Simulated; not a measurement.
**Simulated STM of Pt(110)-(1x2)-Se, hollow site**

Wanted: filled- and empty-state images of Pt(110)-(1x2)-Se, hollow site.

Program: an electronic-structure code. Level of theory: plane-wave DFT, PBEsol, built-in PAW, in the first sound run; inputs show where later runs differ. Results are calculated unless marked as measured.

## (1) Starting point

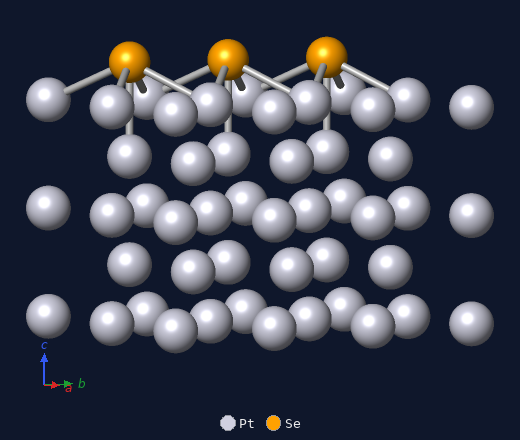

The cell as given, from the side, with the c axis up (platinum light grey, selenium orange). 1×3×1 cells are drawn. Bonds to atoms that aren't drawn are left out. Some periodic images of atoms are drawn too.

The cell holds 11 atoms: 10 Pt and 1 Se. Cell: a = 7.840 Å, b = 2.772 Å, c = 23.570 Å, α = 90.0°, β = 90.0°, γ = 90.0°. Vacuum lies along c.

## (2) Relaxing the slab

The structure is relaxed first, because levels and dipoles at a surface follow the positions of the outer atoms.

The input, input.yaml:

```yaml
crystal:
  lattice:
    - [7.84, 0.0, 0.0]
    - [0.0, 2.7718585823, 0.0]
    - [0.0, 0.0, 23.5700426489]
  atoms:
    - { symbol: Pt, position: [0.0, 0.0, 0.3606272643] }
    - { symbol: Pt, position: [0.5, 0.0, 0.3606272643] }
    - { symbol: Pt, position: [0.25, 0.5, 0.4194277218] }
    - { symbol: Pt, position: [0.75, 0.5, 0.4194277218] }
    - { symbol: Pt, position: [0.0, 0.0, 0.4782281793] }
    - { symbol: Pt, position: [0.5, 0.0, 0.4782281793] }
    - { symbol: Pt, position: [0.25, 0.5, 0.5370286368] }
    - { symbol: Pt, position: [0.75, 0.5, 0.5370286368] }
    - { symbol: Pt, position: [0.0, 0.0, 0.5958290943] }
    - { symbol: Pt, position: [0.5, 0.0, 0.5958290943] }
    - { symbol: Se, position: [0.25, 0.5, 0.6393727357] }
kpoints:
  mp_grid: { grid: [4, 10, 1] }
hamiltonian:
  xc: pbesol
scf:
  occupations: { method: fermi_dirac, width: 0.1 }
  convergence: { dr2_threshold: 1.0e-08 }
efield:
  axis: 3
  dipole_correction: true
  ramp_position: 0.97
  ramp_width: 0.06
relax:
  f_tol: 0.015
  max_steps: 90
  constraints: [{ sites: [0, 1, 2, 3] }]
output:
  write_potential: true
  write_density: true
  volumetric_format: npy
```

Started as:

```sh
$ dft run input.yaml --threads 4 --pin off --max-ram 6144MiB --backend cpu --events-out ev --progress --plain --runs-dir out
```

Numbers of over 12 decimals in the logs are rounded to 6 here.

The program printed:

```text
Engine: dft, x86_64-unknown-linux-gnu
Pseudopotentials: kind: paw
Pseudopotential: Pt, paw, valence charge 18, recommended cutoff 420 eV (normal), Pt.paw
Pseudopotential: Se, paw, valence charge 16, recommended cutoff 420 eV (normal), Se.paw
Functional definition: PBEsol
  exchange = pbesol_x
  correlation = pbesol_c
Crystal: 11 atoms, lattice volume = 512.209 Å³
Basis set: ecut = 420 eV, 10001 PW (Γ), exchange–correlation on 108×40×320 points (8 copies of the dense FFT grid, shifted against one another)
Bands: 118, of which v1, the nominal top of the filled ones, is band 98 counted from 1 (97 counted from 0)
Symmetry: 4 space group operations
Space group: Pmm2 (ITA 25), of the structure as read, at distance tolerance 8.0e-5 Å
k-points: 18 of 40
Non-local potential: Pt, projectors of the file, l = 0: 3, l = 1: 2, l = 2: 2, l = 3: 1
Non-local potential: Se, projectors of the file, l = 0: 2, l = 1: 2, l = 2: 3, l = 3: 1
PAW form: soft (Blöchl's): semilocal exchange-correlation on the pseudo side does not see the compensation charge
PAW frozen core: Pt, regenerated for the run's functional, and the local potential with it (the file was generated under x = pbe(κ = 0.804, μ = 0.219515), c = pbe(β = 0.066725))
PAW frozen core: Se, regenerated for the run's functional, and the local potential with it (the file was generated under x = pbe(κ = 0.804, μ = 0.219515), c = pbe(β = 0.066725))
PAW one-centre angular grid: Pt, 590 points (default); XC on 64 Gauss nodes
PAW one-centre angular grid: Se, 590 points (default); XC on 64 Gauss nodes
Initial density: superposition of atomic densities (neutral atoms: chi_scale 0, normalization atom), corrected by the library's trained network
Initial wavefunctions: pseudopotential atomic-orbital guess
Functional: x = pbesol(κ = 0.804, μ = 0.123457), c = pbesol(β = 0.046)
SCF iter   1: F=—  HF=-129257.696193 eV  |F-HF|=—  |Δ(HF+E_count)|=         —  Δρ=9.50e-3  dr2=4.61e0  ethr=1.77e-3  p=0.047 e·Å  D=1.66e-2 V/Å  ΔV_dip=-0.39 eV  dr2_dipole=1.49e0  V_vac-E_F(+/−)=4.65/5.04 eV  ⟨swp⟩=7.5  Hψ=9077  notcnv=0  defer=69
efield: sawtooth ramp at fractional position 0.9700 (set: `efield.ramp_position`, or a place that a band, a saddle search or an elastic batch's reference lends), width 0.0600; the density the first Hamiltonian is built on has a dipole p = 0.047 e·Å; the dipole correction subtracts the counter field D = 1.66e-2 V/Å, which shifts the + side's vacuum level by -0.39 eV against the − side's; the planar-averaged density in the ramp window peaks in size at 7.1e-6 e/Å³
preconditioner: auto → LDOS  [metal: Δε(μ)=0.005 eV  Ē_g=7.407 eV  σ=0.100 eV  W_gap=0.01  n_scr=82 (ndim 8)  ℏωp=16.9 eV  f_vac=0.614  D(μ)=17.19/eV (n_scr^D=126)  β→1.0]
SCF iter   2: F=—  HF=-129257.605114 eV  |F-HF|=—  |Δ(HF+E_count)|=   9.11e-2  Δρ=4.29e-3  dr2=1.51e-1  ethr=1.77e-3  p=0.075 e·Å  D=2.66e-2 V/Å  ΔV_dip=-0.63 eV  dr2_dipole=1.59e-2  V_vac-E_F(+/−)=4.71/5.34 eV  ⟨swp⟩=2.1  Hψ=2609  notcnv=0  defer=114
SCF iter   3: F=—  HF=-129257.598257 eV  |F-HF|=—  |Δ(HF+E_count)|=   6.86e-3  Δρ=2.38e-3  dr2=6.52e-2  ethr=7.69e-5  p=0.076 e·Å  D=2.68e-2 V/Å  ΔV_dip=-0.63 eV  dr2_dipole=1.13e-2  V_vac-E_F(+/−)=4.69/5.32 eV  ⟨swp⟩=2.7  Hψ=4223  notcnv=0  defer=116
SCF iter   4: F=—  HF=-129257.590700 eV  |F-HF|=—  |Δ(HF+E_count)|=   7.56e-3  Δρ=4.70e-4  dr2=2.39e-3  ethr=3.33e-5  p=0.081 e·Å  D=2.86e-2 V/Å  ΔV_dip=-0.67 eV  dr2_dipole=1.41e-5  V_vac-E_F(+/−)=4.70/5.38 eV  ⟨swp⟩=2.0  Hψ=2810  notcnv=0  defer=116
SCF iter   5: F=—  HF=-129257.591076 eV  |F-HF|=—  |Δ(HF+E_count)|=   3.76e-4  Δρ=1.93e-4  dr2=8.05e-4  ethr=1.22e-6  p=0.082 e·Å  D=2.90e-2 V/Å  ΔV_dip=-0.68 eV  dr2_dipole=1.02e-6  V_vac-E_F(+/−)=4.70/5.39 eV  ⟨swp⟩=2.0  Hψ=3039  notcnv=0  defer=116
SCF iter   6: F=—  HF=-129257.591057 eV  |F-HF|=—  |Δ(HF+E_count)|=   1.85e-5  Δρ=9.85e-5  dr2=1.29e-4  ethr=4.10e-7  p=0.083 e·Å  D=2.94e-2 V/Å  ΔV_dip=-0.69 eV  dr2_dipole=8.04e-7  V_vac-E_F(+/−)=4.70/5.39 eV  ⟨swp⟩=2.0  Hψ=2952  notcnv=0  defer=116
SCF iter   7: F=—  HF=-129257.591042 eV  |F-HF|=—  |Δ(HF+E_count)|=   1.50e-5  Δρ=4.78e-5  dr2=2.83e-5  ethr=6.58e-8  p=0.083 e·Å  D=2.95e-2 V/Å  ΔV_dip=-0.70 eV  dr2_dipole=3.79e-8  V_vac-E_F(+/−)=4.70/5.40 eV  ⟨swp⟩=2.1  Hψ=2933  notcnv=0  defer=116
SCF iter   8: F=—  HF=-129257.591051 eV  |F-HF|=—  |Δ(HF+E_count)|=   8.74e-6  Δρ=2.20e-5  dr2=5.69e-6  ethr=1.44e-8  p=0.084 e·Å  D=2.96e-2 V/Å  ΔV_dip=-0.70 eV  dr2_dipole=7.50e-8  V_vac-E_F(+/−)=4.70/5.40 eV  ⟨swp⟩=2.0  Hψ=2925  notcnv=0  defer=116
SCF iter   9: F=—  HF=-129257.591055 eV  |F-HF|=—  |Δ(HF+E_count)|=   3.79e-6  Δρ=1.14e-5  dr2=1.42e-6  ethr=2.90e-9  p=0.084 e·Å  D=2.96e-2 V/Å  ΔV_dip=-0.70 eV  dr2_dipole=1.19e-11  V_vac-E_F(+/−)=4.70/5.40 eV  ⟨swp⟩=2.0  Hψ=2974  notcnv=0  defer=114
SCF iter  10: F=—  HF=-129257.591055 eV  |F-HF|=—  |Δ(HF+E_count)|=   4.73e-7  Δρ=5.62e-6  dr2=3.69e-7  ethr=7.26e-10  p=0.084 e·Å  D=2.96e-2 V/Å  ΔV_dip=-0.70 eV  dr2_dipole=3.47e-9  V_vac-E_F(+/−)=4.70/5.40 eV  ⟨swp⟩=2.2  Hψ=2856  notcnv=0  defer=114
SCF iter  11: F=—  HF=-129257.591056 eV  |F-HF|=—  |Δ(HF+E_count)|=   2.58e-7  Δρ=1.59e-6  dr2=3.20e-8  ethr=1.88e-10  p=0.084 e·Å  D=2.96e-2 V/Å  ΔV_dip=-0.70 eV  dr2_dipole=5.99e-10  V_vac-E_F(+/−)=4.70/5.40 eV  ⟨swp⟩=1.9  Hψ=2308  notcnv=0  defer=114
SCF iter  12: F=-129257.591056 eV  HF=-129257.591056 eV  |F-HF|=3.46e-8  |Δ(HF+E_count)|=   8.44e-8  Δρ=5.57e-7  dr2=2.71e-9  ethr=5.10e-12  p=0.084 e·Å  D=2.96e-2 V/Å  ΔV_dip=-0.70 eV  dr2_dipole=4.53e-14  V_vac-E_F(+/−)=4.70/5.40 eV  ⟨swp⟩=9.8  Hψ=14259  notcnv=0
SCF 1 converged in 12 iterations: F = -129257.591056 eV  dr2 = 2.71e-9
  greatest PAW one-centre occupation: 1.000 electrons in one spin orbital (limit 2), on the Se atom at site 10 (counted from 0), in its partial waves of l = 2
relax step   1: F+E_penalty+E_count = -129257.59105586 eV  Δ(F+E_penalty+E_count) = +0.000e0 eV  max|allowed force component| = 1.089e0 eV/Å  Δτ_max = 0.0000 Å  (12 SCF iters, accepted)
Initial density: handed on by an earlier stage of this run
Initial wavefunctions: those handed on with the density
iter 1 solved again at ethr=1.44e-4 eV; its pass at ethr=3.10e-3 eV (dr2=2.83e-1 eV) is discarded
SCF iter   1: F=—  HF=-129257.758895 eV  |F-HF|=—  |Δ(HF+E_count)|=         —  Δρ=8.15e-3  dr2=2.84e-1  ethr=1.44e-4  p=0.084 e·Å  D=2.96e-2 V/Å  ΔV_dip=-0.70 eV  dr2_dipole=2.71e-2  V_vac-E_F(+/−)=4.71/5.41 eV  ⟨swp⟩=2.0  Hψ=7989  notcnv=0  defer=106
[...]
SCF iter  10: F=-129257.747912 eV  HF=-129257.747912 eV  |F-HF|=1.05e-8  |Δ(HF+E_count)|=   4.47e-8  Δρ=6.63e-7  dr2=4.33e-9  ethr=5.10e-12  p=0.073 e·Å  D=2.57e-2 V/Å  ΔV_dip=-0.60 eV  dr2_dipole=2.94e-11  V_vac-E_F(+/−)=4.79/5.39 eV  ⟨swp⟩=9.2  Hψ=13624  notcnv=0
SCF 3 converged in 10 iterations: F = -129257.747912 eV  dr2 = 4.33e-9
relax step   3: F+E_penalty+E_count = -129257.74791189 eV  Δ(F+E_penalty+E_count) = -2.790e-2 eV  max|allowed force component| = 1.782e-1 eV/Å  Δτ_max = 0.0417 Å  (10 SCF iters, accepted)
[...]
relax step   4: F+E_penalty+E_count = -129257.75202790 eV  Δ(F+E_penalty+E_count) = -4.116e-3 eV  max|allowed force component| = 2.983e-2 eV/Å  Δτ_max = 0.0242 Å  (9 SCF iters, accepted)
SCF iter   1: F=—  HF=-129257.752496 eV  |F-HF|=—  |Δ(HF+E_count)|=         —  Δρ=4.99e-4  dr2=1.67e-3  ethr=2.67e-6  p=0.072 e·Å  D=2.55e-2 V/Å  ΔV_dip=-0.60 eV  dr2_dipole=2.61e-4  V_vac-E_F(+/−)=4.80/5.40 eV  ⟨swp⟩=2.9  Hψ=4027  notcnv=0  defer=123
efield: sawtooth ramp at fractional position 0.9700 (set: `efield.ramp_position`, or a place that a band, a saddle search or an elastic batch's reference lends), width 0.0600; the density the first Hamiltonian is built on has a dipole p = 0.072 e·Å; the dipole correction subtracts the counter field D = 2.55e-2 V/Å, which shifts the + side's vacuum level by -0.60 eV against the − side's; the planar-averaged density in the ramp window peaks in size at 5.0e-6 e/Å³
preconditioner: auto → LDOS  [metal: Δε(μ)=0.025 eV  Ē_g=7.411 eV  σ=0.100 eV  W_gap=0.06  n_scr=82 (ndim 8)  ℏωp=16.9 eV  f_vac=0.612  D(μ)=16.68/eV (n_scr^D=110)  β→1.0]
SCF iter   2: F=—  HF=-129257.752370 eV  |F-HF|=—  |Δ(HF+E_count)|=   1.26e-4  Δρ=2.27e-4  dr2=4.22e-4  ethr=8.50e-7  p=0.072 e·Å  D=2.54e-2 V/Å  ΔV_dip=-0.60 eV  dr2_dipole=1.23e-5  V_vac-E_F(+/−)=4.80/5.40 eV  ⟨swp⟩=2.2  Hψ=3829  notcnv=0  defer=121
SCF iter   3: F=—  HF=-129257.752278 eV  |F-HF|=—  |Δ(HF+E_count)|=   9.24e-5  Δρ=8.75e-5  dr2=1.34e-4  ethr=2.15e-7  p=0.072 e·Å  D=2.56e-2 V/Å  ΔV_dip=-0.60 eV  dr2_dipole=7.75e-6  V_vac-E_F(+/−)=4.80/5.40 eV  ⟨swp⟩=2.4  Hψ=3455  notcnv=0  defer=121
SCF iter   4: F=—  HF=-129257.752265 eV  |F-HF|=—  |Δ(HF+E_count)|=   1.32e-5  Δρ=3.38e-5  dr2=1.13e-5  ethr=6.85e-8  p=0.072 e·Å  D=2.55e-2 V/Å  ΔV_dip=-0.60 eV  dr2_dipole=1.06e-6  V_vac-E_F(+/−)=4.80/5.40 eV  ⟨swp⟩=2.0  Hψ=2970  notcnv=0  defer=121
SCF iter   5: F=—  HF=-129257.752363 eV  |F-HF|=—  |Δ(HF+E_count)|=   9.88e-5  Δρ=1.06e-5  dr2=1.65e-6  ethr=5.79e-9  p=0.072 e·Å  D=2.55e-2 V/Å  ΔV_dip=-0.60 eV  dr2_dipole=1.17e-7  V_vac-E_F(+/−)=4.80/5.40 eV  ⟨swp⟩=2.1  Hψ=3176  notcnv=0  defer=121
SCF iter   6: F=—  HF=-129257.752364 eV  |F-HF|=—  |Δ(HF+E_count)|=   6.18e-7  Δρ=4.42e-6  dr2=1.96e-7  ethr=8.42e-10  p=0.072 e·Å  D=2.55e-2 V/Å  ΔV_dip=-0.60 eV  dr2_dipole=2.11e-9  V_vac-E_F(+/−)=4.80/5.40 eV  ⟨swp⟩=2.0  Hψ=2945  notcnv=0  defer=121
SCF iter   7: F=—  HF=-129257.752364 eV  |F-HF|=—  |Δ(HF+E_count)|=   1.70e-7  Δρ=1.53e-6  dr2=3.82e-8  ethr=9.98e-11  p=0.072 e·Å  D=2.55e-2 V/Å  ΔV_dip=-0.60 eV  dr2_dipole=8.09e-10  V_vac-E_F(+/−)=4.80/5.40 eV  ⟨swp⟩=2.0  Hψ=2981  notcnv=0  defer=121
SCF iter   8: F=-129257.752364 eV  HF=-129257.752364 eV  |F-HF|=8.38e-9  |Δ(HF+E_count)|=   3.89e-8  Δρ=7.05e-7  dr2=8.05e-9  ethr=5.10e-12  p=0.072 e·Å  D=2.55e-2 V/Å  ΔV_dip=-0.60 eV  dr2_dipole=2.17e-10  V_vac-E_F(+/−)=4.80/5.40 eV  ⟨swp⟩=9.7  Hψ=14143  notcnv=0
SCF 5 converged in 8 iterations: F = -129257.752364 eV  dr2 = 8.05e-9
relax step   5: F+E_penalty+E_count = -129257.75236417 eV  Δ(F+E_penalty+E_count) = -3.363e-4 eV  max|allowed force component| = 8.465e-3 eV/Å  Δτ_max = 0.0075 Å  (8 SCF iters, accepted)
NSCF: frozen V_eff on 18 k-points
the band table was solved once a step of the walk had ended and its energy, with any forces and stress, was formed, with the checks that follow a solve (11352 applications of the Hamiltonian). They found nothing against the state; the energy, forces and stress were not computed again (output.eigenvalues in the input reference)
WARN: The output density's exchange-correlation potential varies sharply where the density is thin. Do not read a vacuum level from v_tot or v_xc, or from such a field of the output density. On a cell that repeats whose density bears no net charge and no dipole along the vacuum's axis use v_es (v_loc + v_h of the components); under efield.dipole_correction with no amplitude use v_es + v_field, which holds any externa [...]
SCF converged after 8 iterations
Free energy (F): -129257.752364 eV
Harris-Foulkes:  -129257.752364 eV  (|F-HF|=8.38e-9)
Internal energy: -129257.211228 eV  (E = F + TS)
E sigma→0 (E₀):  -129257.481796 eV
Entropy (-TS):   -0.541136 eV (-49.194 meV/atom)
Fermi energy:    3.849989 eV
Dipole field:    D = 0.025528 V/Å  (p = 0.072262 e·Å, saw-weighted, corrected)
Work function:   Φ+ = 4.7986 eV   Φ− = 5.4003 eV
Levels:          The Fermi level and band energies are counted from a zero that moves with the ramp; work functions are not
--- Per-component energies (eV) ---
  E_band       = -5219.888463
  E_kinetic    = 6489.993753
  E_local      = -306789.409816  (includes V_loc(G=0)·N_el)
  E_nonlocal   = 1445.598094
  E_hartree    = 149720.847628
  E_xc         = -2697.757199
  E_vxc        = -3110.080062  (∫ρ·V_xc dr)
  E_paw        = -95035.004088  (= ΣΔE_a)
  E_vpaw       = -2698.590864  (= ΣTr[D̂ρ^β])
  E_aug_tail   = 0.001296  (compensation charges beyond the density's cutoff)
  E_efield     = 0.000922  (sawtooth field / dipole correction)
  E_vefield    = 0.918508  (∫n·V_field dr)
  E_ewald      = 117604.639920
  E_core_change = 3.878262  (= ΣΔE_core)
  E_smearing   = -0.541136  (= −TS)
  E_closure    = -0.000000  (closes the sum)
  Σ components = -129257.752364   (vs F -129257.752364, Δ=0.00e0)
--- Forces (eV/Å), atoms counted from 1 ---
  atom   1  Pt    -0.00167522     0.00000000     0.97675426
  atom   2  Pt     0.00167522     0.00000000     0.97675426
  atom   3  Pt     0.00000000     0.00000000    -1.09352188
  atom   4  Pt     0.00000000     0.00000000    -0.85127835
  atom   5  Pt    -0.00649812     0.00000000     0.00170958
  atom   6  Pt     0.00649812     0.00000000     0.00170958
  atom   7  Pt     0.00000000     0.00000000    -0.00590340
  atom   8  Pt     0.00000000     0.00000000    -0.00654166
  atom   9  Pt    -0.00427601     0.00000000    -0.00406995
  atom  10  Pt     0.00427601     0.00000000    -0.00406995
  atom  11  Se     0.00000000     0.00000000     0.00846519
  max |Σ_I F_I| component: 7.67e-6 eV/Å
--- Band table (eV; the first three rows and the last of 18) ---
  k-point 0: bands = [... 94 lower, 3.4420, 3.5078, 3.5240, 3.5688, 3.6584, 3.7334, 3.7860, 3.8628, ... 16 higher]
  k-point 1: bands = [... 94 lower, 3.2313, 3.2953, 3.3811, 3.4142, 3.6838, 3.8692, 3.9129, 4.0401, ... 16 higher]
  k-point 2: bands = [... 94 lower, 3.1635, 3.2695, 3.3745, 3.4140, 3.7229, 4.0796, 4.1645, 4.3137, ... 16 higher]
  k-point 17: bands = [... 94 lower, 4.0451, 4.0930, 4.2092, 4.6338, 4.7310, 5.9009, 5.9409, 5.9525, ... 16 higher]
--- Relaxed structure (5 steps of the walk, 5 accepted, 0 SCFs on fresh bases) ---
  F+E_penalty+E_count = -129257.75236417 eV   max|allowed force component| = 8.465e-3 eV/Å
  atoms:
    - { symbol: Pt, position: [0.0, 0.0, 0.360627] }
    - { symbol: Pt, position: [0.5, 0.0, 0.360627] }
    - { symbol: Pt, position: [0.25, 0.5, 0.4194277218] }
    - { symbol: Pt, position: [0.75, 0.5, 0.4194277218] }
    - { symbol: Pt, position: [-0.00857828, 0.0, 0.478146] }
    - { symbol: Pt, position: [0.508578, 0.0, 0.478146] }
    - { symbol: Pt, position: [0.25, 0.5, 0.533309] }
    - { symbol: Pt, position: [0.75, 0.5, 0.545719] }
    - { symbol: Pt, position: [0.00233125, 0.0, 0.597366] }
    - { symbol: Pt, position: [0.497669, 0.0, 0.597366] }
    - { symbol: Se, position: [0.25, 0.5, 0.640852] }
```

The job ended after 95 s (4 threads of AMD EPYC 9R14 (Zen 4), shared host; peak memory 1.9 GiB).

Step by step:

| step | energy less that of the first step (eV) | largest force component (eV/Å) |
| --- | --- | --- |
| 1 | 0.0000 | 1.0890 |
| 2 | -0.1290 | 0.4475 |
| 3 | -0.1569 | 0.1782 |
| 4 | -0.1610 | 0.0298 |
| 5 | -0.1613 | 0.0085 |

Forces are held to the 4 operations that the run works with; a distortion that breaks them can't arise in this run.

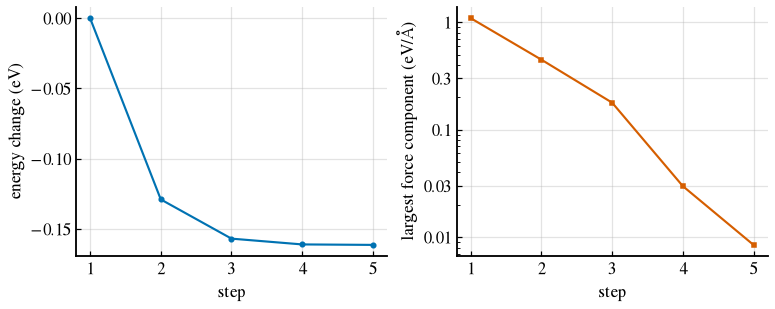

Energy and largest force along the relaxation.

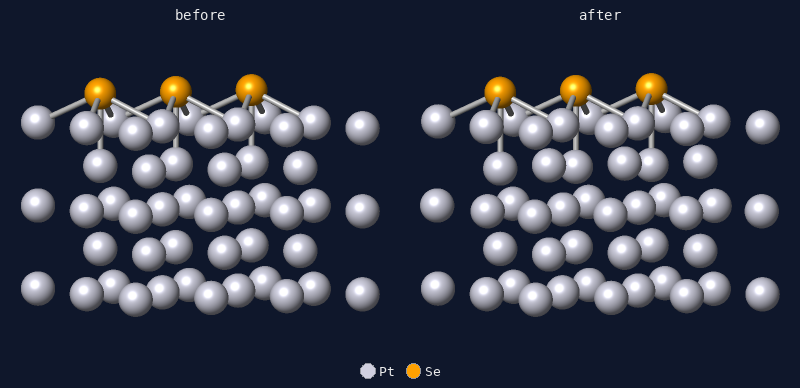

Before and after, at one scale. Bonds to atoms that aren't drawn are left out.

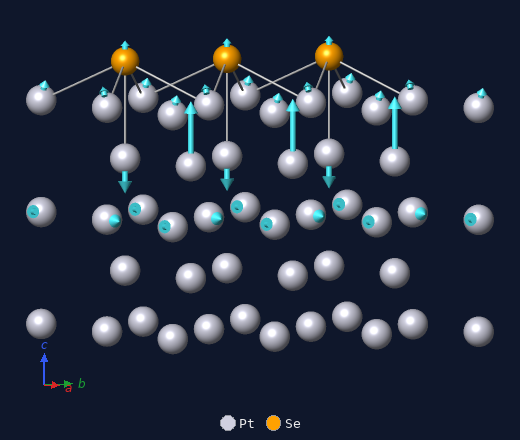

Displacements in the relaxation, exaggerated; the longest in the cell stands for 0.20 Å. Bonds to atoms that aren't drawn are left out. 1×3×1 cells are drawn. Some periodic images of atoms are drawn too.

The atoms that moved most (Å):

```csv
atom,dx,dy,dz,length
Pt8,0.000,0.000,0.205,0.205
Pt7,0.000,0.000,-0.088,0.088
Pt5,-0.067,0.000,-0.002,0.067
Pt6,0.067,0.000,-0.002,0.067
Pt10,-0.018,0.000,0.036,0.041
Pt9,0.018,0.000,0.036,0.041
Se11,0.000,0.000,0.035,0.035
```

Numbers from this step:

```
energy at zero smearing        : -129257.4818 eV
work function, upper face      : 4.799 eV
work function, lower face      : 5.400 eV
dipole along the normal        : 0.07226 e·Å
step between the vacuum levels : -0.6017 eV
```

The relaxation took 5 steps and lowered the energy by 0.16 eV; the largest force on the free atoms ends at 0.0085 eV/Å.

The work function of the upper face is 4.80 eV.

(Part 1 of 3 ends here.)

[Logs are printed without paths, hosts, clocks, repeated set-up lines and the standing remarks that a program may print on its own settings, such as how far it seeks lower states.]

[Hosts, paths, dates, database ids (printed as entryN), source tags and the programs' standing remarks are cut or masked in the printed files.]
